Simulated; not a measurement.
# Generalised stacking fault on (112) of a Nb-Li solid solution (54 atoms): cost and accuracy of settings

Aim: see how far forces, energy and pressure of generalised stacking fault on (112) of a Nb-Li solid solution (54 atoms) move when the settings change, and what each change costs. A setting counts as converged where the r.m.s. difference of forces stays under 1 % of the r.m.s. force.

Program: an electronic-structure code. Level of theory: Kohn-Sham DFT, PBE, PAW (set soft_2), plane waves. Results are calculated unless marked as measured.

### Step 1. The starting structure

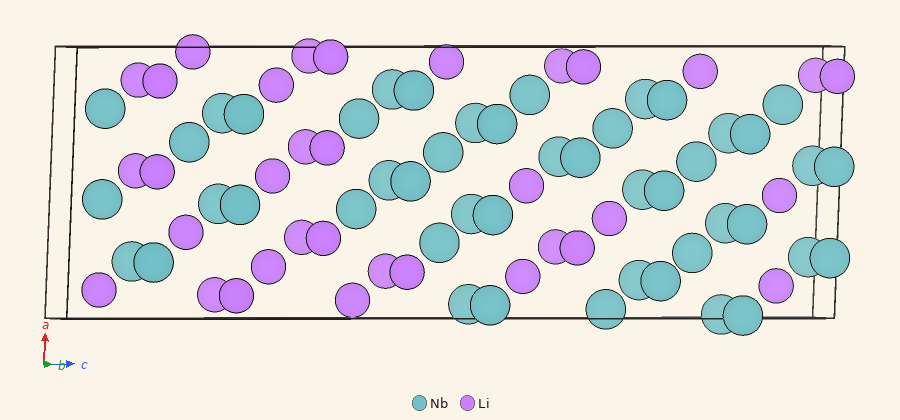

The cell as given, from the side, with the c axis across the page (niobium teal, lithium purple). Some periodic images of atoms are drawn too.

The cell holds 54 atoms: 30 Nb and 24 Li. Its edges and angles: a = 8.820 Å, b = 4.801 Å, c = 25.166 Å, α = 90.0°, β = 87.8°, γ = 90.0°. It derives from Nb and Li. Bcc Nb lattice (a = 3.3949 Å, the value set for the mixture), cell with z along [112], 3 x 1 x 3 periods; the third cell vector is tilted by 0.333 of 1/2<111> (its sense, twinning or antitwinning, isn't checked) and lengthened by 0.2 Å, so the cell holds one fault; displaced by a Gaussian of 0.01 Å; 24 of 54 Nb sites given to Li at random (lattice constant by Vegard's rule between Nb and Li).

Limits known from the start: The cell is under 6 Å thick along one periodic direction, so every atom has periodic images of itself close by, which move with it. The host structure and its lattice constant were typed by rule, without a check against the phase diagram.

### Step 2. Plane-wave single point

This run is the reference for what follows, at a cutoff of 420 eV.

The input, input.yaml:

```yaml
crystal:
  lattice:
    - [8.82021, 0.0, 0.0]
    - [0.0, 4.80111, 0.0]
    - [0.98001, 0.0, 25.14732]
  atoms:
    - { symbol: Nb, position: [0.55802, 0.99947, 0.99218] }
    - { symbol: Nb, position: [0.22195, 0.00111, 0.99115] }
    - { symbol: Li, position: [0.89088, 0.00176, 0.9917] }
    - { symbol: Nb, position: [0.77276, 0.49721, 0.05379] }
    - { symbol: Nb, position: [0.43898, 0.50134, 0.05439] }
    - { symbol: Li, position: [0.10576, 0.50079, 0.05474] }
    - { symbol: Li, position: [0.87597, 0.00146, 0.10948] }
    - { symbol: Li, position: [0.54207, 0.00013, 0.11046] }
    - { symbol: Nb, position: [0.20847, 0.99986, 0.11033] }
    - { symbol: Nb, position: [0.64899, 0.49904, 0.16508] }
    - { symbol: Li, position: [0.3175, 0.5014, 0.16508] }
    - { symbol: Li, position: [0.98137, 0.49827, 0.1651] }
    - { symbol: Nb, position: [0.75395, 0.99869, 0.22063] }
    - { symbol: Nb, position: [0.42028, 0.00201, 0.21994] }
    - { symbol: Li, position: [0.08573, 0.99825, 0.21994] }
    - { symbol: Li, position: [0.85869, 0.50004, 0.27551] }
    - { symbol: Li, position: [0.52462, 0.49971, 0.27512] }
    - { symbol: Li, position: [0.19031, 0.50076, 0.27439] }
    - { symbol: Li, position: [0.62972, 0.00071, 0.33064] }
    - { symbol: Li, position: [0.29656, 0.00508, 0.33017] }
    - { symbol: Li, position: [0.96413, 0.99838, 0.3307] }
    - { symbol: Nb, position: [0.73538, 0.50104, 0.38487] }
    - { symbol: Nb, position: [0.40248, 0.49757, 0.3858] }
    - { symbol: Li, position: [0.06675, 0.49898, 0.38556] }
    - { symbol: Nb, position: [0.84041, 0.00098, 0.44071] }
    - { symbol: Nb, position: [0.50621, 0.00081, 0.44102] }
    - { symbol: Li, position: [0.17182, 0.00361, 0.44099] }
    - { symbol: Nb, position: [0.61066, 0.501, 0.49625] }
    - { symbol: Nb, position: [0.27786, 0.4988, 0.49601] }
    - { symbol: Li, position: [0.94361, 0.50142, 0.49596] }
    - { symbol: Nb, position: [0.71669, 0.99869, 0.55094] }
    - { symbol: Nb, position: [0.38181, 0.00473, 0.54988] }
    - { symbol: Nb, position: [0.04971, 0.00037, 0.55086] }
    - { symbol: Nb, position: [0.82174, 0.50211, 0.60604] }
    - { symbol: Li, position: [0.48751, 0.50218, 0.6064] }
    - { symbol: Li, position: [0.15393, 0.50218, 0.60614] }
    - { symbol: Nb, position: [0.59244, 0.99371, 0.6612] }
    - { symbol: Li, position: [0.26053, 0.99922, 0.66148] }
    - { symbol: Li, position: [0.92665, 0.00199, 0.66046] }
    - { symbol: Nb, position: [0.69843, 0.49864, 0.71581] }
    - { symbol: Li, position: [0.36675, 0.50163, 0.71604] }
    - { symbol: Nb, position: [0.03265, 0.50192, 0.71598] }
    - { symbol: Nb, position: [0.80416, 0.99908, 0.77107] }
    - { symbol: Nb, position: [0.47061, 0.99828, 0.77183] }
    - { symbol: Nb, position: [0.13802, 0.00102, 0.77176] }
    - { symbol: Nb, position: [0.5755, 0.50165, 0.82658] }
    - { symbol: Nb, position: [0.23952, 0.50277, 0.82574] }
    - { symbol: Li, position: [0.90779, 0.50352, 0.82697] }
    - { symbol: Nb, position: [0.67834, 0.00143, 0.88108] }
    - { symbol: Nb, position: [0.34717, 0.00151, 0.88147] }
    - { symbol: Nb, position: [0.01114, 0.00062, 0.88076] }
    - { symbol: Nb, position: [0.78478, 0.49809, 0.93645] }
    - { symbol: Li, position: [0.45056, 0.50147, 0.93643] }
    - { symbol: Li, position: [0.11815, 0.50072, 0.93671] }
kpoints:
  mp_grid: { grid: [2, 4, 1] }
hamiltonian:
  xc: pbe
scf:
  occupations: { method: fermi_dirac, width: 0.1 }
output:
  forces: true
  stress: true
  populations: true
  dos:
    method: { smearing: { sigma: 0.15 } }
    de: 0.1
    projected: { site_lists: { Li: [Li], Nb: [Nb] } }
  eigenvalues: true
  write_density: true
  write_potential: true
  volumetric_format: npy
```

On the command line:

```sh
$ dft run input.yaml --threads 4 --pin off --max-ram 8192MiB --backend cpu --events-out ev --progress --plain --runs-dir out
```

Numbers of over 12 decimals in the logs are rounded to 6 here.

The program printed:

```text
Engine: dft, aarch64-unknown-linux-gnu
Pseudopotentials: kind: paw
Pseudopotential: Nb, paw, valence charge 13, recommended cutoff 420 eV (normal), Nb.paw
Pseudopotential: Li, paw, valence charge 3, recommended cutoff 420 eV (normal), Li.paw
[... 5 lines on functional and potentials left out ...]
Crystal: 54 atoms, lattice volume = 1064.908 Å³
Basis set: ecut = 420 eV, 20745 PW (Γ), exchange–correlation on 120×72×360 points (8 copies of the dense FFT grid, shifted against one another)
Bands: 285, of which v1, the nominal top of the filled ones, is band 231 counted from 1 (230 counted from 0)
Symmetry: 1 space group operations
Space group: P1 (ITA 1), of the structure as read, at distance tolerance 1.0e-4 Å
k-points: 6 of 8 (time reversal used)
[... 5 lines on functional and potentials left out ...]
Initial density: superposition of atomic densities (neutral atoms: chi_scale 0, normalization atom), corrected by the library's trained network
Initial wavefunctions: pseudopotential atomic-orbital guess
Functional: x = pbe(κ = 0.804, μ = 0.219515), c = pbe(β = 0.066725)
SCF iter   1: F=—  HF=-141453.725447 eV  |F-HF|=—  |Δ(HF+E_count)|=         —  Δρ=8.69e-3  dr2=3.41e1  ethr=1.77e-3  ⟨swp⟩=9.7  Hψ=8183  notcnv=0
preconditioner: auto → Kerker (q_TF=auto, 2.374 Å⁻¹)  [metal: Δε(μ)=0.018 eV  Ē_g=2.508 eV  σ=0.100 eV  W_gap=0.04  n_scr=234 (ndim 8)  ℏωp=15.0 eV  f_vac=0.000  D(μ)=65.52/eV (n_scr^D=682)]
SCF iter   2: F=—  HF=-141453.583107 eV  |F-HF|=—  |Δ(HF+E_count)|=   1.42e-1  Δρ=3.71e-3  dr2=5.35e0  ethr=1.77e-3  ⟨swp⟩=1.2  Hψ=1969  notcnv=0
SCF iter   3: F=—  HF=-141453.537324 eV  |F-HF|=—  |Δ(HF+E_count)|=   4.58e-2  Δρ=9.34e-4  dr2=3.99e-2  ethr=1.16e-3  ⟨swp⟩=1.0  Hψ=1710  notcnv=0
SCF iter   4: F=—  HF=-141453.535891 eV  |F-HF|=—  |Δ(HF+E_count)|=   1.43e-3  Δρ=3.07e-4  dr2=3.29e-3  ethr=8.64e-6  ⟨swp⟩=1.7  Hψ=1779  notcnv=0
SCF iter   5: F=—  HF=-141453.535701 eV  |F-HF|=—  |Δ(HF+E_count)|=   1.89e-4  Δρ=1.01e-4  dr2=4.12e-4  ethr=7.12e-7  ⟨swp⟩=2.0  Hψ=2141  notcnv=0
SCF iter   6: F=—  HF=-141453.535686 eV  |F-HF|=—  |Δ(HF+E_count)|=   1.53e-5  Δρ=4.29e-5  dr2=8.33e-5  ethr=8.92e-8  ⟨swp⟩=2.0  Hψ=2131  notcnv=0
SCF iter   7: F=—  HF=-141453.535534 eV  |F-HF|=—  |Δ(HF+E_count)|=   1.52e-4  Δρ=1.15e-5  dr2=4.18e-6  ethr=1.80e-8  ⟨swp⟩=2.0  Hψ=2218  notcnv=0
SCF iter   8: F=—  HF=-141453.535534 eV  |F-HF|=—  |Δ(HF+E_count)|=   3.23e-7  Δρ=3.74e-6  dr2=4.27e-7  ethr=9.05e-10  ⟨swp⟩=2.0  Hψ=2346  notcnv=0
SCF iter   9: F=-141453.535534 eV  HF=-141453.535534 eV  |F-HF|=3.09e-8  |Δ(HF+E_count)|=   3.13e-8  Δρ=1.22e-6  dr2=4.50e-8  ethr=2.16e-11  ⟨swp⟩=12.2  Hψ=10003  notcnv=0
SCF 1 converged in 9 iterations: F = -141453.535534 eV  dr2 = 4.50e-8
  greatest PAW one-centre occupation: 1.000 electrons in one spin orbital (limit 2), on the Li atom at site 47 (counted from 0), in its partial waves of l = 0
SCF converged after 9 iterations
Free energy (F): -141453.535534 eV
Harris-Foulkes:  -141453.535534 eV  (|F-HF|=3.09e-8)
Internal energy: -141451.424328 eV  (E = F + TS)
E sigma→0 (E₀):  -141452.479931 eV
Entropy (-TS):   -2.111205 eV (-39.096 meV/atom)
Fermi energy:    9.214395 eV
--- Per-component energies (eV) ---
  E_band       = -6987.970965
  E_kinetic    = 12198.179020
  E_local      = -53603.490583  (includes V_loc(G=0)·N_el)
  E_nonlocal   = 2819.664945
  E_hartree    = 20865.267390
  E_xc         = -5439.366924
  E_vxc        = -6606.872918  (∫ρ·V_xc dr)
  E_paw        = -92704.175140  (= ΣΔE_a)
  E_vpaw       = -3525.980790  (= ΣTr[D̂ρ^β])
  E_aug_tail   = 0.000581  (compensation charges beyond the density's cutoff)
  E_ewald      = -25587.503617
  E_smearing   = -2.111205  (= −TS)
  E_closure    = -0.000000  (closes the sum)
  Σ components = -141453.535534   (vs F -141453.535534, Δ=0.00e0)
--- Forces (eV/Å), atoms counted from 1 ---
  atom   1  Nb     0.15188398     0.02504237     0.18052563
  atom   2  Nb     1.64940420    -0.00736573     0.75825285
  atom   3  Li     0.09542811    -0.04721860     0.08885331
  atom   4  Nb    -2.21481812     0.06224425    -0.49323173
  atom   5  Nb     0.05203121    -0.01635372    -0.18661841
  atom   6  Li    -0.12700640    -0.00474259    -0.08003037
  atom   7  Li    -0.15045720    -0.04044075     0.08207356
  atom   8  Li     0.38694595     0.00074037    -0.01439299
  atom   9  Nb     1.64974366     0.01988846    -1.31063329
  atom  10  Nb    -0.28580517    -0.01165392     0.07476484
  atom  11  Li    -0.21116792    -0.00549727     0.03672684
  atom  12  Li     0.03512066     0.01014203    -0.12664728
  atom  13  Nb    -2.08875922     0.01687115    -1.01838897
  atom  14  Nb     1.82125657    -0.01216363    -1.14637264
[...]
atom  53  Li    -0.26745173    -0.01093041     0.02202792
  atom  54  Li     0.11004836     0.00128244     0.05545356
  max |Σ_I F_I| component: 8.85e-6 eV/Å
--- Stress (GPa, compression-positive) ---
      -11.167448       0.021574       0.092752
        0.021574      -9.794496       0.037608
        0.092752       0.037608      -9.950555
  P = ⅓ Tr σ = -10.3042 GPa (-103.042 kbar)
--- Band table (eV; the first three rows and the last of 6) ---
  k-point 0: bands = ["-45.8550", "-45.8388", "-45.7462", "-45.7296", [... 269 levels ...], "11.0153", "11.0351", "11.1324", "11.1359", "11.1934", "11.2208", "11.2765", "11.3553", "11.3706", "11.3737", "11.4614", "11.5064"]
[...]
--- Löwdin populations: 54 sites ---
  site symbol       q [e]
     0     Nb     13.0057
     1     Nb     13.1945
     2     Li      2.6405
[...]
53     Li      2.6237
  spilling = 0.008382 (of n_electrons = 462.000000)
```

Wall time 2 min (4 threads of Arm Neoverse V1, shared host); peak memory 4.5 GiB; 7.6 min of CPU time.

Reading the cycles: dr2 is the Hartree energy of the density residual (eV), the measure of convergence; HF is the Harris–Foulkes estimate of the energy, which meets the free energy F at convergence.

The run gave:

```
free energy                             : -141453.5355 eV
free energy per atom                    : -2619.5099 eV/atom
SCF cycles                              : 9
pressure                                : -10.3 GPa
r.m.s. force component                  : 0.5183 eV/Å
longest force                           : 2.428 eV/Å
Fermi energy                            : 9.214 eV
levels partly filled by over 2 per cent : 143
spilling of the projection              : 0.008382
```

The r.m.s. force component of 0.52 eV/Å and the pressure of -10 GPa set the scale for the differences below.

### Step 3. RPW86 exchange with PBE correlation+rVV10

The model changes to rPW86 exchange with PBE correlation+rVV10: the semilocal functional is swapped along with the treatment of dispersion, so the differences belong to both.

This step: Kohn-Sham DFT, rPW86 exchange with PBE correlation+rVV10, PAW (set soft_2), plane waves.

input.yaml, the sections that differ from step 2:

```yaml
hamiltonian:
  xc: { exchange: rpw86, correlation: pbe }
  dispersion: rvv10
output:
  forces: true
  stress: true
  populations: intrinsic
  dos:
    method: { smearing: { sigma: 0.15 } }
    de: 0.1
    projected: { site_lists: { Li: [Li], Nb: [Nb] } }
  eigenvalues: true
# crystal, kpoints, scf: as in step 2
```

The program printed:

```text
[...]
Crystal: 54 atoms, lattice volume = 1064.908 Å³
Basis set: ecut = 420 eV, 20745 PW (Γ), exchange–correlation on 144×72×384 points (8 copies of the dense FFT grid, shifted against one another)
Bands: 285, of which v1, the nominal top of the filled ones, is band 231 counted from 1 (230 counted from 0)
Symmetry: 1 space group operations
[...]
k-points: 6 of 8 (time reversal used)
[... 3 lines on functional and potentials left out ...]
rVV10 density: all electrons in the spheres
[...]
SCF iter   1: F=—  HF=-142574.981030 eV  |F-HF|=—  |Δ(HF+E_count)|=         —  Δρ=8.53e-3  dr2=2.32e1  ethr=1.77e-3  ⟨swp⟩=9.5  Hψ=7628  notcnv=0
[...]
SCF iter   9: F=—  HF=-142574.798436 eV  |F-HF|=—  |Δ(HF+E_count)|=   1.43e-8  Δρ=1.21e-6  dr2=1.06e-7  ethr=1.64e-10  ⟨swp⟩=2.0  Hψ=2170  notcnv=0
SCF iter  10: F=-142574.798436 eV  HF=-142574.798436 eV  |F-HF|=3.90e-9  |Δ(HF+E_count)|=  5.24e-10  Δρ=3.97e-7  dr2=5.46e-9  ethr=2.16e-11  ⟨swp⟩=7.5  Hψ=4901  notcnv=0
SCF 1 converged in 10 iterations: F = -142574.798436 eV  dr2 = 5.46e-9
[...]
SCF converged after 10 iterations
Free energy (F): -142574.798436 eV
[...]
Internal energy: -142572.687287 eV  (E = F + TS)
E sigma→0 (E₀):  -142573.742862 eV
Entropy (-TS):   -2.111149 eV (-39.095 meV/atom)
Fermi energy:    9.274917 eV
[...]
Σ components = -142574.798436   (vs F -142574.798436, Δ=0.00e0)
--- Forces (eV/Å), atoms counted from 1 ---
  atom   1  Nb     0.25603312     0.02531021     0.20708255
  atom   2  Nb     1.45206610    -0.00667097     0.73586923
  atom   3  Li     0.10456119    -0.04827189     0.10375443
  atom   4  Nb    -1.98071997     0.06191581    -0.46492986
[...]
atom  54  Li     0.10532852     0.00126181     0.06719480
  max |Σ_I F_I| component: 2.38e-3 eV/Å
--- Stress (GPa, compression-positive) ---
      -10.199514       0.017143       0.110998
        0.017143      -8.950864       0.030511
        0.110998       0.030511      -9.058488
  P = ⅓ Tr σ = -9.4030 GPa (-94.030 kbar)
--- Band table (eV; the first three rows and the last of 6) ---
[...]
--- intrinsic populations: 54 sites ---
  site symbol       q [e]
     0     Nb     13.0973
     1     Nb     13.3221
     2     Li      2.6635
[...]
53     Li      2.6436
  spilling = 0.000000 (of n_electrons = 462.000000)
```

Wall time 2.1 min (4 threads); peak memory 4.9 GiB; 8 min of CPU time.

Keys that differ from the reference: hamiltonian.dispersion = "rvv10", hamiltonian.xc removed, hamiltonian.xc.correlation = "pbe" and hamiltonian.xc.exchange = "rpw86".

Forces differ from the reference by 69 meV/Å r.m.s., 13 % of their size; the pressure by +0.90 GPa.

### Step 4. Functional RPBE

This functional strengthens the gradient correction of exchange, which tends to weaken binding against PBE.

This step: Kohn-Sham DFT, RPBE, PAW (set soft_2), plane waves.

input.yaml, the sections that differ from step 3:

```yaml
hamiltonian:
  xc: rpbe
output:
  forces: true
  stress: true
  populations: true
  dos:
    method: { smearing: { sigma: 0.1 } }
    de: 0.1
    projected: { site_lists: { Li: [Li], Nb: [Nb] } }
  eigenvalues: true
# crystal, kpoints, scf: as in step 3
```

The program printed:

```text
[...]
Crystal: 54 atoms, lattice volume = 1064.908 Å³
Basis set: ecut = 420 eV, 20745 PW (Γ), exchange–correlation on 120×72×360 points (8 copies of the dense FFT grid, shifted against one another)
Bands: 285, of which v1, the nominal top of the filled ones, is band 231 counted from 1 (230 counted from 0)
Symmetry: 1 space group operations
[...]
k-points: 6 of 8 (time reversal used)
[...]
SCF iter   1: F=—  HF=-141680.161944 eV  |F-HF|=—  |Δ(HF+E_count)|=         —  Δρ=8.86e-3  dr2=3.47e1  ethr=1.77e-3  ⟨swp⟩=9.7  Hψ=8103  notcnv=0
[...]
SCF iter   8: F=—  HF=-141679.967457 eV  |F-HF|=—  |Δ(HF+E_count)|=   1.52e-4  Δρ=4.59e-6  dr2=7.55e-7  ethr=1.42e-9  ⟨swp⟩=2.2  Hψ=3055  notcnv=0
SCF iter   9: F=-141679.967457 eV  HF=-141679.967457 eV  |F-HF|=7.02e-8  |Δ(HF+E_count)|=   3.30e-8  Δρ=1.47e-6  dr2=9.36e-8  ethr=2.16e-11  ⟨swp⟩=8.5  Hψ=5852  notcnv=0
SCF 1 converged in 9 iterations: F = -141679.967457 eV  dr2 = 9.36e-8
[...]
SCF converged after 9 iterations
Free energy (F): -141679.967457 eV
[...]
Internal energy: -141677.860415 eV  (E = F + TS)
E sigma→0 (E₀):  -141678.913936 eV
Entropy (-TS):   -2.107043 eV (-39.019 meV/atom)
Fermi energy:    9.302120 eV
[...]
Σ components = -141679.967457   (vs F -141679.967457, Δ=0.00e0)
--- Forces (eV/Å), atoms counted from 1 ---
  atom   1  Nb     0.18315078     0.02544703     0.19484790
  atom   2  Nb     1.59843918    -0.00741971     0.77055095
  atom   3  Li     0.11090747    -0.04900312     0.10535291
  atom   4  Nb    -2.14596092     0.06412805    -0.48020822
[...]
atom  54  Li     0.11849786     0.00145393     0.07280978
  max |Σ_I F_I| component: 3.10e-5 eV/Å
--- Stress (GPa, compression-positive) ---
       -9.464636       0.021188       0.099047
        0.021188      -8.094123       0.037356
        0.099047       0.037356      -8.231991
  P = ⅓ Tr σ = -8.5969 GPa (-85.969 kbar)
--- Band table (eV; the first three rows and the last of 6) ---
[...]
--- Löwdin populations: 54 sites ---
  site symbol       q [e]
     0     Nb     13.0034
     1     Nb     13.1911
     2     Li      2.6440
[...]
53     Li      2.6266
  spilling = 0.008372 (of n_electrons = 462.000000)
```

Wall time 1.8 min (4 threads); peak memory 4.5 GiB; 7 min of CPU time.

Forces differ from the reference by 23 meV/Å r.m.s., 4.5 % of their size; the pressure by +1.7 GPa.

(Part 1 of 3 ends here.)

[Logs are printed without paths, hosts, clocks, repeated set-up lines and the standing remarks that a program may print on its own settings, such as how far it seeks lower states.]

[Hosts, paths, dates, database ids (printed as entryN), source tags and the programs' standing remarks are cut or masked in the printed files.]
